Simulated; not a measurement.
## The 1T-IrO2 monolayer under a gate

Aim: charge, voltage and capacitance of the 1T-IrO2 monolayer in a field-effect set-up.

Method: plane-wave DFT, PBE-D3(BJ), built-in PAW, in the first sound run; inputs show where later runs differ.

## (1) The starting structure

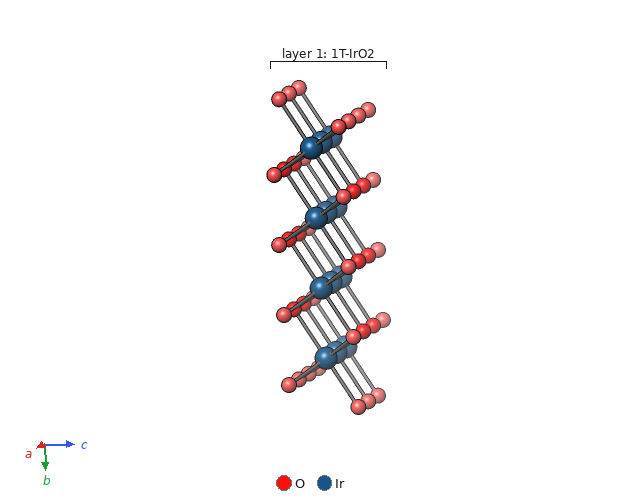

The cell as given, from the side, with the c axis across the page (oxygen red, iridium blue). 2×3×1 cells are drawn. Some periodic images of atoms are drawn too.

The cell holds 3 atoms: 2 O and 1 Ir. Its edges and angles: a = 2.810 Å, b = 2.810 Å, c = 35.361 Å, α = 90.0°, β = 90.0°, γ = 120.0°. Vacuum lies along c.

## (2) Relaxing the slab

The starting cell is a guess, so the in-plane lattice and the atoms are relaxed first, with the slab cut off from its images along the normal.

Input file input.yaml:

```yaml
crystal:
  lattice:
    - [2.809607, 0.0, 0.0]
    - [-1.4048035, 2.4331910367, 0.0]
    - [0.0, 0.0, 35.3608367219]
  atoms:
    - { symbol: O, position: [0.6666666667, 0.3333333333, 0.4694459051] }
    - { symbol: Ir, position: [0.0, 0.0, 0.5], spin: 1.0 }
    - { symbol: O, position: [0.3333333333, 0.6666666667, 0.5305540949] }
  periodic: [true, true, false]
magnetization:
  spin_polarized: true
kpoints:
  mp_grid: { grid: [12, 12, 1] }
hamiltonian:
  xc: pbe
  dispersion: d3bj
scf:
  occupations: { method: fermi_dirac, width: 0.05 }
  convergence: { dr2_threshold: 1.0e-09 }
relax:
  f_tol: 0.004
  max_steps: 90
  cell: {}
output:
  write_potential: true
  write_density: true
  volumetric_format: npy
```

On the command line:

```
> dft run input.yaml --threads 4 --pin off --max-ram 6144MiB --backend cpu --events-out ev --progress --plain --runs-dir out
```

Numbers of over 12 decimals in the logs are rounded to 6 here.

Log:

```text
Warning: relax.cell: scf.convergence.dr2_threshold = 1e-9 eV is looser than the 2.02859027821e-10 eV advised for a relaxation that steers and ends on the stress (1e-10 eV for each atom of the cell: 3, times the square of relax.cell.stress_2d_tol = 0.05 N/m over 12.2 Å (the atoms' height at the walk's start and 5 Å past either face), 4.112e-2 GPa, over a crystal's default 0.05). What an SCF threshold leaves in a stress goes as its square root, and in the free energy as the threshold itself, and one threshold admits the most on a small cell: [figures from the program's tests cut] Set scf.convergence.dr2_threshold to 2.02859027821e-10 eV or tighter. [rest of the remark cut]
Engine: dft, x86_64-unknown-linux-gnu
Pseudopotentials: kind: paw
Pseudopotential: O, paw, valence charge 6, recommended cutoff 420 eV (normal), O.paw
Pseudopotential: Ir, paw, valence charge 17, recommended cutoff 420 eV (normal), Ir.paw
Functional definition: PBE
  parameter kappa = 0.804
  parameter beta = 0.066725
  exchange = pbe_x(kappa = kappa, mu = beta*pi^2/3)
  correlation = pbe_c(beta = beta)
Crystal: 3 atoms, lattice volume = 241.738 Å³
Basis set: ecut = 420 eV, 4763 PW (Γ), exchange–correlation on 40×40×480 points (8 copies of the dense FFT grid, shifted against one another)
Bands: 19, of which v1, the nominal top of the filled ones, is band 15 counted from 1 (14 counted from 0)
Symmetry: 12 space group operations
Space group: P-3m1 (ITA 164), of the structure as read, at distance tolerance 6.2e-5 Å
Magnetic group: BNS 164.85 (UNI 1315), of the structure as read, at distance tolerance 6.2e-5 Å
k-points: 19 of 144
Non-local potential: O, projectors of the file, l = 0: 2, l = 1: 2, l = 2: 1
Non-local potential: Ir, projectors of the file, l = 0: 3, l = 1: 2, l = 2: 2, l = 3: 1
PAW form: soft (Blöchl's): semilocal exchange-correlation on the pseudo side does not see the compensation charge
PAW one-centre angular grid: O, 110 points (default); XC on 64 Gauss nodes
PAW one-centre angular grid: Ir, 590 points (default); XC on 64 Gauss nodes
Initial density: superposition of atomic densities (neutral atoms: chi_scale 0, normalization atom)
Starting moments: Σ|m| = 1 μB on 1 of 3 sites
Initial wavefunctions: pseudopotential atomic-orbital guess
Functional: x = pbe(κ = 0.804, μ = 0.219515), c = pbe(β = 0.066725)
SCF iter   1: F=—  HF=-13067.941546 eV  |F-HF|=—  |Δ(HF+E_count)|=         —  Δρ=3.41e-2 (↑3.41e-2 ↓2.96e-2)  dr2=8.32e0  dr2_m=4.79e-2  M=0.946 μB ∫|m|=0.946 μB  β_m=0.30  ethr=3.10e-3  ⟨swp⟩=13.6  Hψ=6538  notcnv=0
Mixer restart at iter 1: flushing history
preconditioner: auto → LDOS  [metal: Δε(μ)=0.012 eV  Ē_g=13.966 eV  σ=0.050 eV  W_gap=0.06  n_scr=20 (ndim 8)  ℏωp=10.9 eV  f_vac=0.846  D(μ)=1.59/eV (n_scr^D=12)]
spin=Collinear: LDOS preconditioning applied to the charge; magnetization (m = ρ↑ − ρ↓) channel mixes plain (no charge-response kernel on spin).
SCF iter   2: F=—  HF=-13066.886724 eV  |F-HF|=—  |Δ(HF+E_count)|=    1.05e0  Δρ=2.19e-2 (↑2.19e-2 ↓1.81e-2)  dr2=3.57e0  dr2_m=3.07e-2  M=0.988 μB ∫|m|=0.988 μB  β_m=0.55  ethr=3.10e-3  ⟨swp⟩=3.6  Hψ=1833  notcnv=0
SCF iter   3: F=—  HF=-13066.105043 eV  |F-HF|=—  |Δ(HF+E_count)|=   7.82e-1  Δρ=4.51e-3 (↑3.11e-3 ↓4.51e-3)  dr2=2.48e-2  dr2_m=1.51e-2  M=0.999 μB ∫|m|=1.002 μB  β_m=0.67  ethr=3.10e-3  ⟨swp⟩=4.5  Hψ=1823  notcnv=0
SCF iter   4: F=—  HF=-13066.152151 eV  |F-HF|=—  |Δ(HF+E_count)|=         —  Δρ=2.03e-3 (↑1.02e-3 ↓2.03e-3)  dr2=2.26e-3  dr2_m=4.32e-3  M=0.991 μB ∫|m|=0.995 μB  β_m=0.67  ethr=8.55e-5  ⟨swp⟩=6.1  Hψ=2569  notcnv=0
SCF iter   5: F=—  HF=-13066.154063 eV  |F-HF|=—  |Δ(HF+E_count)|=   1.91e-3  Δρ=7.10e-4 (↑4.22e-4 ↓7.10e-4)  dr2=1.72e-4  dr2_m=6.32e-4  M=0.991 μB ∫|m|=0.995 μB  β_m=0.83  ethr=7.80e-6  ⟨swp⟩=4.5  Hψ=1881  notcnv=0
SCF iter   6: F=—  HF=-13066.154484 eV  |F-HF|=—  |Δ(HF+E_count)|=   4.21e-4  Δρ=1.39e-4 (↑1.39e-4 ↓6.73e-5)  dr2=6.94e-5  dr2_m=8.56e-6  M=0.991 μB ∫|m|=0.996 μB  β_m=0.80  ethr=5.93e-7  ⟨swp⟩=3.9  Hψ=2116  notcnv=0
SCF iter   7: F=—  HF=-13066.154514 eV  |F-HF|=—  |Δ(HF+E_count)|=   3.00e-5  Δρ=6.35e-5 (↑6.35e-5 ↓4.67e-5)  dr2=2.42e-5  dr2_m=4.43e-7  M=0.991 μB ∫|m|=0.996 μB  β_m=0.69  ethr=2.39e-7  ⟨swp⟩=3.4  Hψ=1652  notcnv=0
SCF iter   8: F=—  HF=-13066.154512 eV  |F-HF|=—  |Δ(HF+E_count)|=   1.99e-6  Δρ=2.76e-5 (↑2.76e-5 ↓2.60e-5)  dr2=6.69e-6  dr2_m=4.75e-8  M=0.991 μB ∫|m|=0.996 μB  β_m=0.70  ethr=8.34e-8  ⟨swp⟩=3.2  Hψ=1404  notcnv=0
SCF iter   9: F=—  HF=-13066.154514 eV  |F-HF|=—  |Δ(HF+E_count)|=   1.87e-6  Δρ=6.59e-6 (↑5.10e-6 ↓6.59e-6)  dr2=2.00e-7  dr2_m=7.95e-9  M=0.991 μB ∫|m|=0.996 μB  β_m=0.67  ethr=2.31e-8  ⟨swp⟩=3.6  Hψ=1606  notcnv=0
SCF iter  10: F=—  HF=-13066.154514 eV  |F-HF|=—  |Δ(HF+E_count)|=   2.94e-7  Δρ=1.26e-6 (↑1.26e-6 ↓1.14e-6)  dr2=5.41e-9  dr2_m=8.93e-10  M=0.991 μB ∫|m|=0.996 μB  β_m=0.75  ethr=6.89e-10  ⟨swp⟩=3.6  Hψ=1747  notcnv=0
SCF iter  11: F=—  HF=-13066.154515 eV  |F-HF|=—  |Δ(HF+E_count)|=   7.41e-8  Δρ=3.36e-7 (↑2.92e-7 ↓3.36e-7)  dr2=4.55e-10  dr2_m=9.63e-11  M=0.991 μB ∫|m|=0.996 μB  β_m=0.76  ethr=1.87e-11  ⟨swp⟩=3.6  Hψ=1743  notcnv=0
SCF iter  12: F=-13066.154515 eV  HF=-13066.154515 eV  |F-HF|=3.89e-10  |Δ(HF+E_count)|=   2.57e-8  Δρ=8.50e-8 (↑8.50e-8 ↓7.57e-8)  dr2=3.12e-11  dr2_m=2.31e-12  M=0.991 μB ∫|m|=0.996 μB  ethr=1.57e-12  ⟨swp⟩=8.9  Hψ=6222  notcnv=0
SCF 1 converged in 12 iterations: F = -13066.154515 eV  dr2 = 3.12e-11
  greatest PAW one-centre occupation: 1.000 electrons in one spin orbital (limit 2), on the Ir atom at site 1 (counted from 0), in its partial waves of l = 1
relax step   1: F+E_penalty+E_count = -13066.15451458 eV  Δ(F+E_penalty+E_count) = +0.000e0 eV  max|allowed force component| = 2.279e0 eV/Å  Δτ_max = 0.0000 Å  P = +27.894 N/m  Ω = 241.738 Å³  fix = [c, alpha, beta]  reactions: c +0.000 N/m  (12 SCF iters, accepted)
Crystal: 3 atoms, lattice volume = 265.950 Å³
Basis set: ecut = 420 eV, 5111 PW (Γ), exchange–correlation on 40×40×480 points (8 copies of the dense FFT grid, shifted against one another)
Initial density: handed on by an earlier stage of this run
Starting moments: Σ|m| = 1 μB on 1 of 3 sites; this step starts from the density that it was given
Initial wavefunctions: those handed on with the density
iter 1 solved again at ethr=3.28e-4 eV; its pass at ethr=3.10e-3 eV (dr2=9.51e-2 eV) is discarded
SCF iter   1: F=—  HF=-13066.759420 eV  |F-HF|=—  |Δ(HF+E_count)|=         —  Δρ=3.66e-3 (↑3.61e-3 ↓3.66e-3)  dr2=9.52e-2  dr2_m=2.32e-3  M=0.973 μB ∫|m|=0.980 μB  β_m=0.30  ethr=3.28e-4  ⟨swp⟩=3.0  Hψ=6322  notcnv=0
[...]
relax step   8: F+E_penalty+E_count = -13067.27236051 eV  Δ(F+E_penalty+E_count) = -1.145e-1 eV  max|allowed force component| = 9.168e-3 eV/Å  Δτ_max = 0.0000 Å  P = +2.393 N/m  Ω = 294.133 Å³  fix = [c, alpha, beta]  reactions: c +0.000 N/m  stress off target by 2.39e0 N/m on what of the cell is left free  SCF on the basis re-selected at this cell (its energy is not comparable with the rows above)  (7 SCF iters)
relax step   9: F+E_penalty+E_count = -13067.28275141 eV  Δ(F+E_penalty+E_count) = -1.039e-2 eV  max|allowed force component| = 3.651e-2 eV/Å  Δτ_max = 0.0151 Å  P = +0.450 N/m  Ω = 299.325 Å³  energy of the carried Pulay correction = -2.975e-3 eV  fix = [c, alpha, beta]  reactions: c +0.000 N/m  (11 SCF iters, accepted)
relax step  10: F+E_penalty+E_count = -13067.28265575 eV  Δ(F+E_penalty+E_count) = +9.567e-5 eV  max|allowed force component| = 3.377e-4 eV/Å  Δτ_max = 0.0086 Å  P = +0.007 N/m  Ω = 301.106 Å³  energy of the carried Pulay correction = -4.098e-3 eV  fix = [c, alpha, beta]  reactions: c +0.000 N/m  (9 SCF iters, accepted)
iter 1 solved again at ethr=9.91e-8 eV; its pass at ethr=3.10e-3 eV (dr2=2.87e-5 eV) is discarded
SCF iter   1: F=—  HF=-13067.285401 eV  |F-HF|=—  |Δ(HF+E_count)|=         —  Δρ=5.39e-5 (↑5.39e-5 ↓5.39e-5)  dr2=4.68e-6  dr2_m=5.05e-12  M=0.000 μB ∫|m|=0.000 μB  β_m=0.65  ethr=9.91e-8  ⟨swp⟩=6.8  Hψ=9594  notcnv=0
preconditioner: auto → LDOS  [metal: Δε(μ)=0.009 eV  Ē_g=11.948 eV  σ=0.050 eV  W_gap=0.05  n_scr=18 (ndim 8)  ℏωp=9.8 eV  f_vac=0.861  D(μ)=3.41/eV (n_scr^D=16)]
spin=Collinear: LDOS preconditioning applied to the charge; magnetization (m = ρ↑ − ρ↓) channel mixes plain (no charge-response kernel on spin).
SCF iter   2: F=—  HF=-13067.286471 eV  |F-HF|=—  |Δ(HF+E_count)|=   1.07e-3  Δρ=1.77e-5 (↑1.77e-5 ↓1.77e-5)  dr2=4.11e-7  dr2_m=1.23e-12  M=0.000 μB ∫|m|=0.000 μB  β_m=0.58  ethr=1.61e-8  ⟨swp⟩=3.1  Hψ=1566  notcnv=0
SCF iter   3: F=—  HF=-13067.286770 eV  |F-HF|=—  |Δ(HF+E_count)|=   2.99e-4  Δρ=4.14e-6 (↑4.14e-6 ↓4.14e-6)  dr2=3.94e-8  dr2_m=2.71e-13  M=0.000 μB ∫|m|=0.000 μB  β_m=0.73  ethr=1.42e-9  ⟨swp⟩=3.6  Hψ=1827  notcnv=0
SCF iter   4: F=—  HF=-13067.286805 eV  |F-HF|=—  |Δ(HF+E_count)|=   3.47e-5  Δρ=6.12e-7 (↑6.11e-7 ↓6.12e-7)  dr2=1.94e-9  dr2_m=3.89e-14  M=0.000 μB ∫|m|=0.000 μB  β_m=0.76  ethr=1.36e-10  ⟨swp⟩=4.0  Hψ=1694  notcnv=0
iter 5 met the thresholds in force, and the SCF goes on: an eigenvalue changes by 1.78 meV, over its tolerance of 0.05 meV (output.eigenvalues, Limitations)
SCF iter   5: F=-13067.286806 eV  HF=-13067.286806 eV  |F-HF|=1.79e-7  |Δ(HF+E_count)|=   1.46e-6  Δρ=2.22e-7 (↑2.20e-7 ↓2.22e-7)  dr2=4.81e-10  dr2_m=7.24e-15  M=0.000 μB ∫|m|=0.000 μB  β_m=0.88  ethr=3.45e-12  ⟨swp⟩=17.8  Hψ=6976  notcnv=0
SCF iter   6: F=-13067.286806 eV  HF=-13067.286806 eV  |F-HF|=4.66e-10  |Δ(HF+E_count)|=   1.79e-7  Δρ=4.50e-8 (↑4.50e-8 ↓4.44e-8)  dr2=1.95e-11  dr2_m=1.00e-15  M=0.000 μB ∫|m|=0.000 μB  ethr=1.66e-12  ⟨swp⟩=10.7  Hψ=5464  notcnv=0
the starting moments were not kept: the SCF closed with an absolute magnetisation of 3.4e-7 μB, where they sum to 1 μB in size (1 site). That is at most 0.1 of that sum. Measured as dr2_m measures the in/out step, that magnetisation stands 3.7e-14 eV from none, at or under the dr2_threshold of 1.0e-9 eV: it is no larger than a step whose dr2_m would equal this threshold.
SCF 11 converged in 6 iterations: F = -13067.286806 eV  dr2 = 1.95e-11
relax step  11: F+E_penalty+E_count = -13067.28680644 eV  Δ(F+E_penalty+E_count) = -4.151e-3 eV  max|allowed force component| = 8.205e-4 eV/Å  Δτ_max = 0.0000 Å  P = +0.031 N/m  Ω = 301.106 Å³  fix = [c, alpha, beta]  reactions: c +0.000 N/m  stress off target by 3.08e-2 N/m on what of the cell is left free  SCF on the basis re-selected at this cell (its energy is not comparable with the rows above)  (6 SCF iters)
basis re-selected at this cell: Δ(F+E_penalty+E_count) = -4.151e-3 eV, ΔP = +0.024 N/m vs the last step (what re-selecting the basis moved, of the pressure what is left beyond the Pulay correction that the steps carried, after the strain that the cell walked since its last selection, with what the two solves' SCF thresholds leave and, on support functions, any second-order correction that the steps lacked; it is no m [...]
WARN: The output density's exchange-correlation potential varies sharply where the density is thin. Do not read a vacuum level from v_tot or v_xc, or from such a field of the output density. On a cell that repeats whose density bears no net charge and no dipole along the vacuum's axis use v_es (v_loc + v_h of the components); under efield.dipole_correction with no amplitude use v_es + v_field, which holds any externa [...]
SCF converged after 6 iterations
an eigenvalue changed by more than its tolerance at an iteration that met the thresholds in force, so the SCF went on 1 time: the last check found none over its tolerance
Magnetization: 0.0000 μB (14.5000 up, 14.5000 down)
Absolute magnetization: 0.0000 μB (∫|ρ↑−ρ↓|, with the PAW one-centre terms)
Spin contamination: 0.0000 ħ² per cell (⟨S²⟩ above its minimum at these occupations)
Per-site moments (μB) at R_I (Å): [(5.6206020722279665e-8, 0.833790), (1.5647916592117273e-7, 0.833790), (5.620602072241606e-8, 0.833790)]
Free energy (F): -13067.286806 eV
Harris-Foulkes:  -13067.286806 eV  (|F-HF|=4.66e-10)
Internal energy: -13067.260825 eV  (E = F + TS)
E sigma→0 (E₀):  -13067.273816 eV
Entropy (-TS):   -0.025982 eV (-8.661 meV/atom)
Fermi energy:    -6.323438 eV
--- Per-component energies (eV) ---
  E_band       = -810.605411
  E_kinetic    = 968.886301
  E_local      = -73488.726313  (includes V_loc(G=0)·N_el)
  E_nonlocal   = 169.695618
  E_hartree    = 36162.775147
  E_xc         = -412.232062
  E_vxc        = -483.957877  (∫ρ·V_xc dr)
  E_paw        = -9538.704965  (= ΣΔE_a)
  E_vpaw       = -302.058620  (= ΣTr[D̂ρ^β])
  E_aug_tail   = 0.004943  (compensation charges beyond the density's cutoff)
  E_ewald      = 33071.418284
  E_disp       = -0.377777  (pairwise vdW)
  E_smearing   = -0.025982  (= −TS)
  E_closure    = -0.000000  (closes the sum)
  Σ components = -13067.286806   (vs F -13067.286806, Δ=0.00e0)
--- Forces (eV/Å), atoms counted from 1 ---
  atom   1  O      0.00000000    -0.00000000    -0.00082048
  atom   2  Ir     0.00000000     0.00000000     0.00000000
  atom   3  O     -0.00000000     0.00000000     0.00082048
  max |Σ_I F_I| component: 4.63e-18 eV/Å
--- 2D stress c σ (N/m, compression-positive) ---
        0.030838      -0.000000      -0.000000
       -0.000000       0.030838      -0.000000
       -0.000000      -0.000000       0.000000
  P = ½ c Tr σ = 0.0308 N/m
--- Band table (eV; the first three rows and the last of 38) ---
  k-point 0 ↑: bands = [... 11 lower, -9.2644, -8.2646, -8.2646, -5.8382, -1.9328, -1.9328, -1.6667, -0.5200]
  k-point 1 ↑: bands = [... 11 lower, -9.2723, -7.9104, -7.9067, -5.8022, -2.2717, -2.0171, -1.4388, -0.3332]
  k-point 2 ↑: bands = [... 11 lower, -9.1321, -7.4830, -7.3898, -5.8287, -2.9449, -2.2158, -0.7962, 0.1025]
  k-point 18 ↓: bands = [... 11 lower, -9.9168, -8.0590, -6.3609, -6.3609, -3.3648, -3.3648, 4.1276, 4.2550]
  the weakly bound empty levels are not read free of the cell's end (no_gap_told)
--- Relaxed structure (9 steps of the walk, 8 accepted, 2 SCFs on fresh bases) ---
  F+E_penalty+E_count = -13067.28680644 eV   max|allowed force component| = 8.205e-4 eV/Å   (the final SCF, on the basis selected at the relaxed cell)
  cell:  # Å, volume = 301.1055 Å³
    - [3.135688, 0.0, 0]
    - [-1.567844, 2.715585, 0]
    - [0, 0, 35.3608367219]
  atoms:
    - { symbol: O, position: [0.666667, 0.333333, 0.474577] }
    - { symbol: Ir, position: [0, 0, 0.5] }
    - { symbol: O, position: [0.333333, 0.666667, 0.525423] }
```

Run time: 35 s. Hardware: 4 threads of Intel Xeon Platinum 8488C (Sapphire Rapids), shared host; peak memory 0.75 GiB.

Relaxation path:

| step | energy less that of the first step (eV) | largest force component (eV/Å) | volume (Å³) |
| --- | --- | --- | --- |
| 1 | 0.0000 | 2.2790 | 241.74 |
| 2 | -0.7131 | 0.0519 | 265.95 |
| 3 | -0.9574 | 0.7557 | 288.88 |
| 4 | -0.9422 | 0.0260 | 306.31 |
| 5 | -1.0009 | 0.1460 | 295.21 |
| 6 | -1.0029 | 0.0317 | 294.64 |
| 7 | -1.0033 | 0.0015 | 294.13 |
| 8* | -1.1178 | 0.0092 | 294.13 |
| 9 | -1.1282 | 0.0365 | 299.32 |
| 10 | -1.1281 | 0.0003 | 301.11 |
| 11* | -1.1323 | 0.0008 | 301.11 |

Relaxation steps marked * repeat the geometry before them on a plane-wave basis chosen anew for their cell, so energy and pressure can jump there. Relaxation step 4 was tried and not accepted.

The run keeps the 12 symmetry operations that it works with, so distortions that break them were not tested.

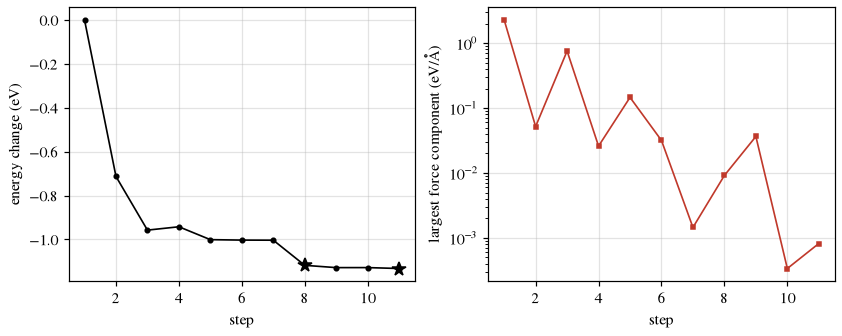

Energy and largest force along the relaxation. Stars mark steps on a basis chosen anew.

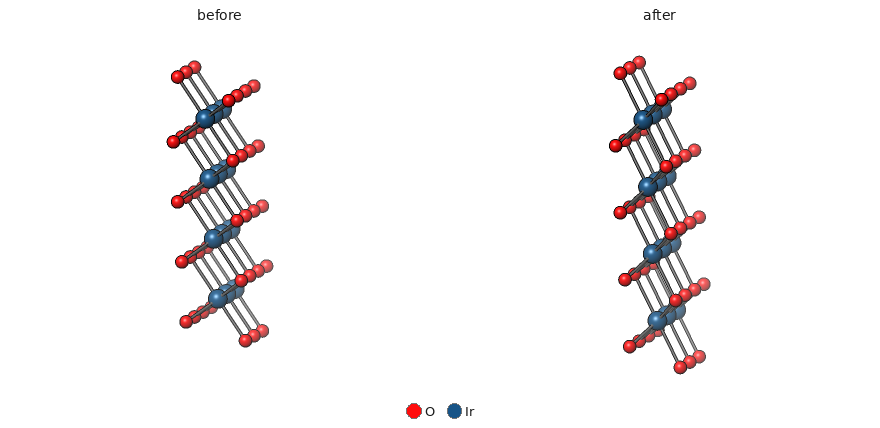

Before and after, at one scale.

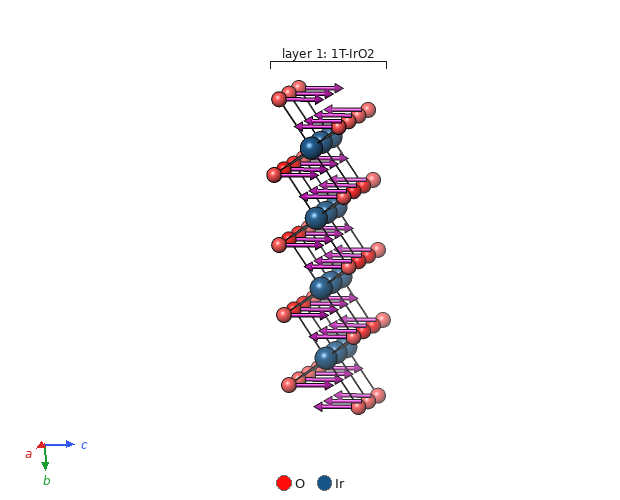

Displacements in the relaxation, exaggerated, measured against the changing cell; the longest in the cell stands for 0.18 Å. 2×3×1 cells are drawn. Some periodic images of atoms are drawn too.

| cell as run | before | after | change |
| --- | --- | --- | --- |
| a (Å) | 2.810 | 3.136 | +11.6 % |
| b (Å) | 2.810 | 3.136 | +11.6 % |

The atoms that moved most (Å, along periodic axes as changes of fractional coordinates times the final cell, across vacuum about the mean position):

| atom | dx | dy | dz | length |
| --- | --- | --- | --- | --- |
| O1 | 0.000 | 0.000 | 0.181 | 0.181 |
| O3 | 0.000 | 0.000 | -0.181 | 0.181 |

The relaxed structure:

```xyz
3
Lattice="3.1357 0.0000 0.0000 -1.5678 2.7156 0.0000 0.0000 0.0000 35.3608" Properties=species:S:1:pos:R:3
O     1.5678    0.9052   16.7814
Ir    0.0000    0.0000   17.6804
O     0.0000    1.8104   18.5794
```

Numbers from this step:

| Property | Result |
| --- | --- |
| energy at zero smearing | -13067.2738 eV |

The lattice constant a goes from 2.810 to 3.136 Å.

(Continued in part 2 of 3.)

[Logs are printed without paths, hosts, clocks, repeated set-up lines and the standing remarks that a program may print on its own settings, such as how far it seeks lower states.]

[Hosts, paths, dates, database ids (printed as entryN), source tags and the programs' standing remarks are cut or masked in the printed files.]

[Maps of the electrostatic potential energy from the program leave out the sawtooth potential of an applied field or a dipole correction, so their vacuum need not be flat; planar profiles and work functions include it.]
